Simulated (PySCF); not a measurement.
# C$_{6}$O$_{4}$S$_{2}$W: what the fields show

Input

```
{"job": {"kind": "uv", "xc": "CAM-B3LYP", "basis": "def2-SVPD", "ip": true, "nstates": 10}, "charge": 0, "multiplicity": 1}
W     -0.040580    -0.003688    -0.043768
C     -0.049782    -0.014373     1.980341
S     -0.033466    -0.022697     3.528203
C     -0.003772     0.010041    -2.152952
O      0.034300     0.019524    -3.292533
C      1.983484    -0.003298    -0.008309
S      3.530321    -0.003658     0.050648
C     -2.150117    -0.007041    -0.045647
O     -3.290218    -0.011236    -0.028691
C     -0.009675     2.074029    -0.001752
O      0.029463     3.213318     0.044213
C     -0.006453    -2.081791    -0.021907
O      0.037135    -3.221240     0.014376
```

Launched as:

```sh
OMP_NUM_THREADS=1 python probes_run.py task.json out
```

Geometry: PBE0-D3(BJ)/def2-SVP; core potentials replace the inner electrons of W.

Level of theory: CAM-B3LYP/def2-SVPD, SCF density, gas phase, scalar-relativistic core potentials on the heavy atoms (PySCF 2.14.0).

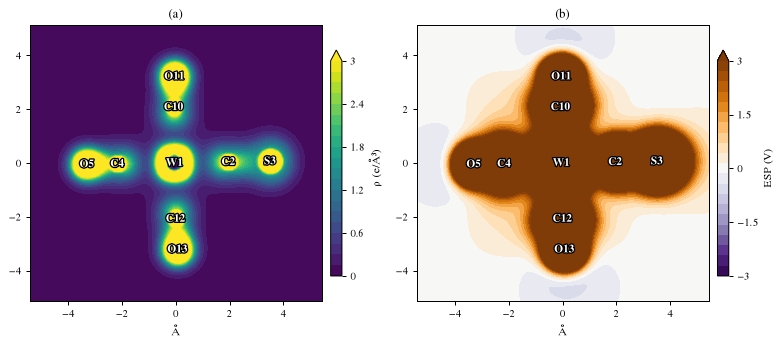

Figure 1. (a) electron density; (b) molecular electrostatic potential on the plane of atoms C4, W1 and C12.

Question: Read the bonding off the picture.

Answer: The plane passes through W, C, S and O nuclei. C–O (1.14 Å): the density is about 4 e/Å³ at the midpoint. C–S (1.55 Å): the density is about 1.9 e/Å³ at the midpoint. C–W (2.02 Å): the density is about 0.83 e/Å³ at the midpoint. C–W (2.08 Å): ρ at the midpoint is about 0.7 e/Å³. In this plane, outside the dense part of the molecule, the potential is most negative (−0.5 V) near O11 and O13.

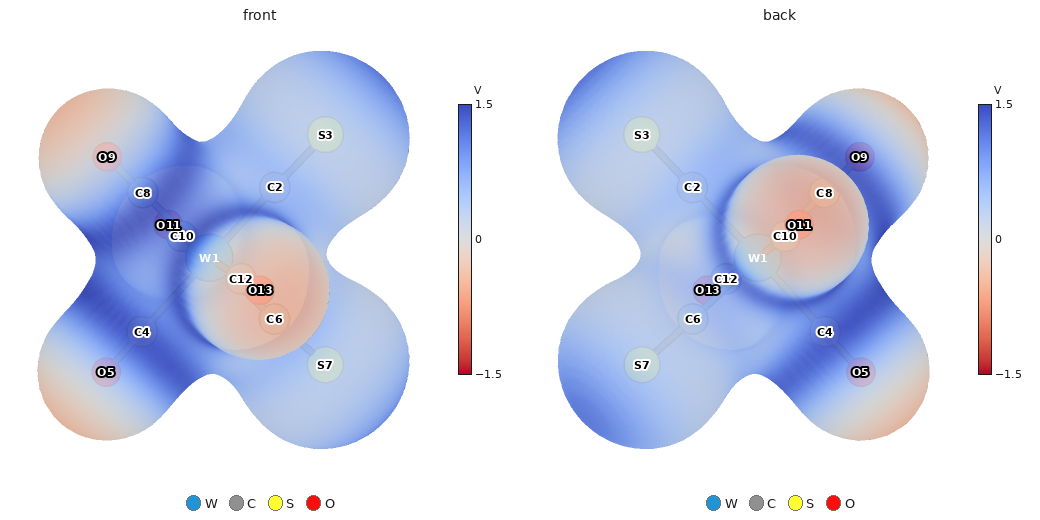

Figure 2. The molecular electrostatic potential painted on the density surface at 0.004 e/bohr³, seen from the front and from behind; red is negative and blue positive.

Question: Describe the electrostatic potential map.

Answer: The most negative region (about −0.5 V, or −12 kcal/mol for a unit charge) lies over O11 and O13, the most positive (about +1.4 V, or +32 kcal/mol for a unit charge) over C4 and C8.

Question: What dipole moment does the calculation give?

Answer: Its dipole moment is 0.52 D.

Run time: the TDDFT CAM-B3LYP/def2-SVPD run behind this (13 atoms in its input) took 12 min of wall time on one thread of Arm Neoverse V1, with a peak memory of 1.9 GiB. The host was shared, so the time is rough.
